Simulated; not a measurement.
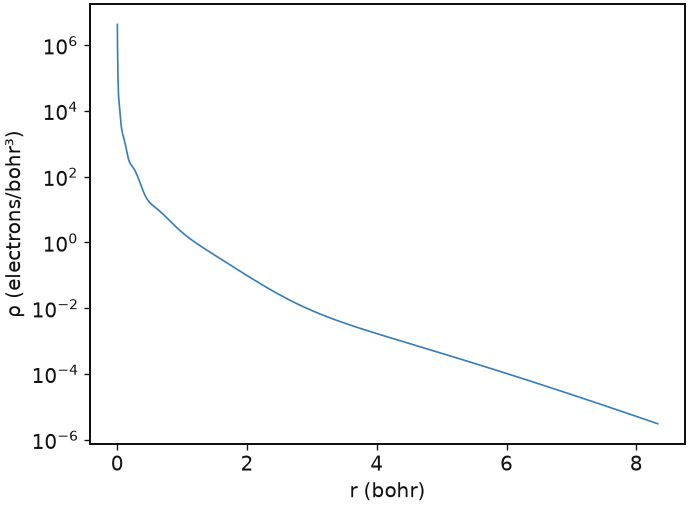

System: the einsteinium ion Es⁺, configuration [Rn] 5f11 7s1. Computed with the in-house radial solver: scalar-relativistic Kohn-Sham, PBE, spin-unpolarised, spherical densities, finite nucleus.

The plot shows the electron density ρ(r) on a logarithmic scale.

> What does the plot show?

The density falls from 4.3×10⁶ electrons/bohr³ at the inner end (r = 0.00051 bohr) to 0.001 at r = 4.38 bohr, a common measure of the size of an atom or ion. The highest occupied orbital, 7s (⟨r⟩ = 3.54 bohr, −9.44 eV), is also the most diffuse and sets the fall-off far out: over the last part drawn ln ρ falls by 1.5 per bohr, against 2√(−2ε) = 1.7 for the pure exponential. The steps in the slope mark the shells; the radial density has its minima at 0.015, 0.067 and 0.19 bohr.

The run behind this took 0.19 s (wall time) on one thread (processor not recorded).
